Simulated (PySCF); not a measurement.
**CH5BeNO: geometry relaxation**

CH5BeNO, computed with PBE0-D3(BJ)/def2-SVPD geometry optimisation, gas phase (PySCF 2.14.0).

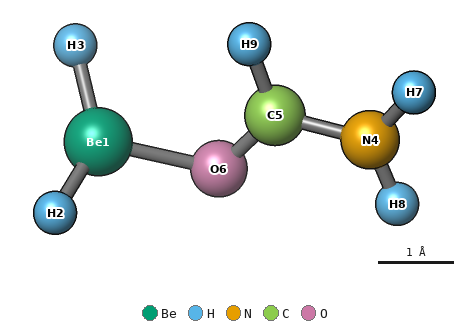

Fig. 1: The structure as given in the input (ball-and-stick view, seen on its broad side; atoms are numbered from 1 in the order of the input). Sticks mark near contacts.

## The input
```
{"job": {"xc": "PBE0", "basis": "def2-SVPD", "d3": "d3bj", "grid": 2, "kind": "geom", "shake": 0.01}, "charge": 0, "multiplicity": 1, "parts": [{"atoms": "0-2", "charge": 0, "multiplicity": 1}, {"atoms": "3-8", "charge": 0, "multiplicity": 1}]}
Be     0.313839    -0.094772    -0.362530
H      1.207554     0.027307     0.554994
H     -1.031164     0.085901    -0.398953
N      1.473805     1.126654    -3.666471
C      0.735139     0.744682    -2.600788
O      1.009949    -0.207548    -1.915388
H      1.200646     1.928612    -4.206971
H      2.280325     0.606903    -3.925018
H     -0.121247     1.400719    -2.346777
```

The first line tells a small driver script what to run in PySCF; the rest is the geometry in Å.

Run on 1 CPU thread, shared host.

Launched with:
```bash
OMP_NUM_THREADS=1 python <driver script> task.json out
```

## Output
```
step   0  E = -185.48508535  max force = 0.041919
step   1  E = -185.49059632  max force = 0.005611
step   2  E = -185.49163322  max force = 0.003860
step   3  E = -185.49405246  max force = 0.015614
step   4  E = -185.49473434  max force = 0.011872
step   5  E = -185.49467914  max force = 0.010286
step   6  E = -185.49502624  max force = 0.002472
step   7  E = -185.49508018  max force = 0.000612
step   8  E = -185.49508413  max force = 0.000239
optimisation converged
```

## Trajectory as extended XYZ (Å, eV, eV/Å), 9 frames, from step=0 to step=8
```
9
Properties=species:S:1:pos:R:3:forces:R:3 step=0 energy=-5047.30626
Be    0.3138   -0.0948   -0.3625   -0.6468  -0.2249  -0.4321
H     1.2075    0.0273    0.5550    0.9020  -0.0137   0.8491
H    -1.0312    0.0859   -0.3990   -0.1848   0.0290  -0.2063
N     1.4738    1.1266   -3.6665   -1.3782   0.0240   1.0233
C     0.7351    0.7447   -2.6008    0.2418   2.1556  -1.9800
O     1.0099   -0.2076   -1.9154    0.3874  -1.6075   1.2970
H     1.2006    1.9286   -4.2070    0.0021   0.1010  -0.1372
H     2.2803    0.6069   -3.9250    0.7118  -0.4397  -0.2413
H    -0.1212    1.4007   -2.3468   -0.0353  -0.0239  -0.1725
9
Properties=species:S:1:pos:R:3:forces:R:3 step=1 energy=-5047.45622
Be    0.3224   -0.1457   -0.2906   -0.0905   0.1105  -0.2365
H     1.2786   -0.0916    0.6678    0.0929  -0.1216   0.0713
H    -1.0388    0.0016   -0.3866   -0.0244   0.0050  -0.0105
N     1.4531    1.1379   -3.6979    0.0023  -0.0030  -0.1296
C     0.7269    0.8392   -2.6292   -0.0951  -0.1933   0.2885
O     1.0013   -0.1004   -1.8750    0.0975   0.2428   0.0421
H     1.1956    1.8976   -4.3100   -0.0025  -0.0130   0.0156
H     2.2766    0.5909   -3.9167   -0.0181  -0.0008   0.0125
H    -0.1468    1.4890   -2.4297    0.0380  -0.0267  -0.0535
9
Properties=species:S:1:pos:R:3:forces:R:3 step=2 energy=-5047.48444
Be    0.3254   -0.1253   -0.2854    0.0148   0.0022  -0.1364
H     1.2635   -0.1933    0.6979   -0.0119  -0.0796   0.0397
H    -1.0281    0.0601   -0.4323   -0.0114   0.0478   0.0149
N     1.4425    1.1367   -3.7044    0.0195   0.0107  -0.0098
C     0.7441    0.8554   -2.6112   -0.1985  -0.1942  -0.1132
O     1.0534   -0.0536   -1.8373    0.1532   0.1748   0.1608
H     1.1464    1.8600   -4.3419    0.0072   0.0110   0.0113
H     2.2813    0.6106   -3.9143   -0.0028  -0.0053  -0.0023
H    -0.1596    1.4680   -2.4388    0.0299   0.0327   0.0350
9
Properties=species:S:1:pos:R:3:forces:R:3 step=3 energy=-5047.55027
Be    0.3596   -0.0665   -0.2752    0.1213  -0.2316   0.1691
H     1.1664   -0.5413    0.7314   -0.1644   0.0693  -0.0709
H    -0.9457    0.3218   -0.4940    0.0166   0.0757   0.0374
N     1.4152    1.1335   -3.7186   -0.0435  -0.0750   0.2513
C     0.7585    0.8624   -2.5936   -0.1339   0.2483  -0.8029
O     1.2064    0.1170   -1.7264    0.2521  -0.1453   0.3504
H     1.0151    1.7350   -4.4213   -0.0039   0.0257  -0.0307
H     2.3268    0.7250   -3.8775    0.0381   0.0039  -0.0282
H    -0.2335    1.3315   -2.4925   -0.0823   0.0290   0.1246
9
Properties=species:S:1:pos:R:3:forces:R:3 step=4 energy=-5047.56882
Be    0.3937   -0.0353   -0.2658   -0.0028  -0.2068   0.1974
H     1.0528   -0.8231    0.6463   -0.0847   0.1317  -0.0766
H    -0.8544    0.5404   -0.4220    0.0206   0.0092   0.0059
N     1.4107    1.1335   -3.7202   -0.1622   0.0594   0.1053
C     0.7516    0.8748   -2.5963    0.0805   0.0019  -0.6105
O     1.2869    0.2927   -1.6523    0.1392  -0.0793   0.3286
H     0.9550    1.5982   -4.4901    0.0215   0.0233  -0.0415
H     2.3811    0.8607   -3.8103    0.0073  -0.0025  -0.0035
H    -0.3086    1.1765   -2.5571   -0.0194   0.0632   0.0947
9
Properties=species:S:1:pos:R:3:forces:R:3 step=5 energy=-5047.56732
Be    0.3809   -0.0442   -0.2580   -0.0171  -0.1008   0.1052
H     1.0247   -0.7963    0.6831   -0.0322   0.0619  -0.0348
H    -0.8629    0.5303   -0.4432    0.0139   0.0088  -0.0069
N     1.4038    1.1365   -3.7366    0.2921  -0.2131   0.2728
C     0.7853    0.8584   -2.5966   -0.5289   0.2108  -0.1108
O     1.3002    0.2688   -1.6406    0.3252   0.0082  -0.2476
H     0.9346    1.6205   -4.4872   -0.0445  -0.0045   0.0486
H     2.3688    0.8580   -3.8620    0.0345   0.0099  -0.0518
H    -0.2666    1.1864   -2.5268   -0.0430   0.0188   0.0253
9
Properties=species:S:1:pos:R:3:forces:R:3 step=6 energy=-5047.57676
Be    0.3864   -0.0471   -0.2602   -0.0093  -0.0729   0.0541
H     1.0433   -0.7936    0.6731   -0.0200   0.0434  -0.0134
H    -0.8622    0.5194   -0.4352    0.0054   0.0105  -0.0061
N     1.4072    1.1333   -3.7296    0.0651  -0.0430   0.0500
C     0.7650    0.8670   -2.6016   -0.1271   0.0612  -0.0376
O     1.2927    0.2767   -1.6518    0.0894  -0.0003  -0.0626
H     0.9511    1.6171   -4.4883   -0.0083  -0.0002   0.0071
H     2.3726    0.8484   -3.8387    0.0036   0.0031  -0.0110
H    -0.2871    1.1973   -2.5355    0.0013  -0.0017   0.0196
9
Properties=species:S:1:pos:R:3:forces:R:3 step=7 energy=-5047.57823
Be    0.3833   -0.0580   -0.2632    0.0078  -0.0094  -0.0007
H     1.0576   -0.7519    0.6926   -0.0030   0.0001   0.0096
H    -0.8716    0.4888   -0.4513   -0.0031   0.0082  -0.0065
N     1.4070    1.1320   -3.7296    0.0078   0.0006  -0.0143
C     0.7623    0.8689   -2.6026   -0.0112   0.0111   0.0315
O     1.2868    0.2544   -1.6655    0.0020   0.0021  -0.0212
H     0.9596    1.6356   -4.4806   -0.0011  -0.0017   0.0028
H     2.3644    0.8243   -3.8470   -0.0021   0.0003   0.0017
H    -0.2804    1.2244   -2.5208    0.0029  -0.0114  -0.0028
9
Properties=species:S:1:pos:R:3:forces:R:3 step=8 energy=-5047.57834
Be    0.3844   -0.0583   -0.2641    0.0055   0.0003   0.0034
H     1.0540   -0.7540    0.6938   -0.0031  -0.0005   0.0036
H    -0.8674    0.4963   -0.4540   -0.0024   0.0004  -0.0027
N     1.4064    1.1324   -3.7292   -0.0053   0.0077  -0.0038
C     0.7627    0.8682   -2.6017    0.0013  -0.0123  -0.0046
O     1.2891    0.2533   -1.6661    0.0027   0.0008   0.0028
H     0.9568    1.6347   -4.4797    0.0017   0.0010  -0.0015
H     2.3644    0.8269   -3.8472   -0.0007   0.0003   0.0014
H    -0.2814    1.2188   -2.5198    0.0003   0.0023   0.0013
```

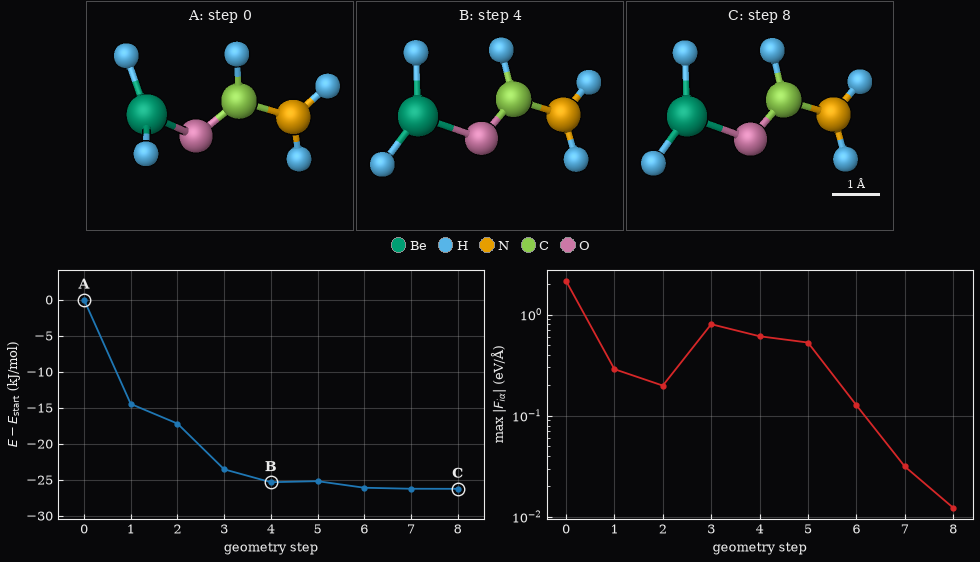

Fig. 2: Frames of the relaxation (ball-and-stick view, seen at a tilt) above the curves, on which the letters mark them (steps are counted from 0).

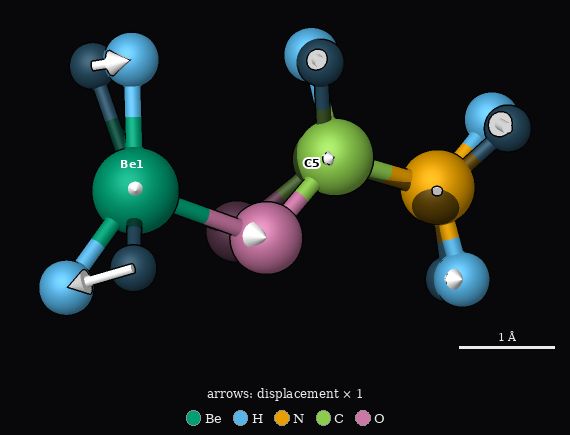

Fig. 3: Start (faint) and end (solid) with the displacements as white arrows, at true length (ball-and-stick view, seen at a tilt). The two geometries are laid on each other by the best rigid fit. The largest move after the best rigid fit is that of H2, 0.80 Å. By element the largest moves are H 0.80 Å, O 0.59 Å, C 0.12 Å, Be 0.12 Å, N 0.08 Å. Among the contacts that change: Be1–H2 1.287 → 1.360 Å, C5–O6 1.205 → 1.237 Å, N4–C5 1.352 → 1.325 Å, Be1–H3 1.358 → 1.382 Å. Among the angles that change: Be1–O6–C5 111.9° → 119.3°, H3–Be1–O6 112.9° → 107.2°, H2–Be1–H3 134.0° → 138.4°. After 8 geometry steps the energy has fallen by 26.3 kJ/mol. The largest force component goes from 2.2 to 0.012 eV/Å. (Atoms are counted from 1 in the order of the input.)

## Summary

```tsv
quantity	value
outcome	converged
total energy	−185.495084 hartree
dipole moment	8.87 D
point group	Cs
wall time	34 s
peak memory	0.53 GiB
```

Hardware used: one thread of Arm Neoverse V2. The machine was shared with other jobs.
